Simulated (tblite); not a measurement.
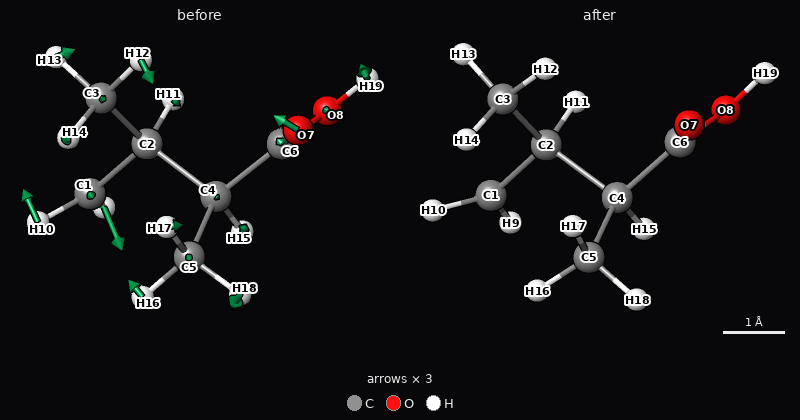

The structure of C$_{6}$H$_{11}$O$_{2}$ (multiplicity 2) before (left) and after (right) a relaxation, at one scale. The green arrows give the displacements, 3 times their true length.

Style: ball-and-stick. Shown at a tilt.

All numbers below come from GFN2-xTB geometry optimisation, gas phase in tblite. 

Question: Describe what moved and what it gained.

Answer: The largest move after the best rigid fit is that of H9, 0.31 Å. Largest moves by element: H 0.31 Å, O 0.18 Å, C 0.05 Å. Some distances before and after: C1–C2 1.501 → 1.468 Å, C2–C4 1.549 → 1.578 Å, C4–C5 1.547 → 1.523 Å, C3–H13 1.108 → 1.088 Å. Bond angles that change, for instance: C6–O8–H19 104.3° → 110.3°, C5–C4–H15 106.7° → 110.7°, C4–C2–H11 108.3° → 104.4°. After 66 geometry steps the energy has fallen by 13.2 kJ/mol.

Run time: the GFN2-xTB geometry optimisation behind this (19 atoms in its input) took 0.6 s of wall time on one thread of Arm Neoverse N1, with a peak memory of 0.18 GiB. The host was shared with other jobs.
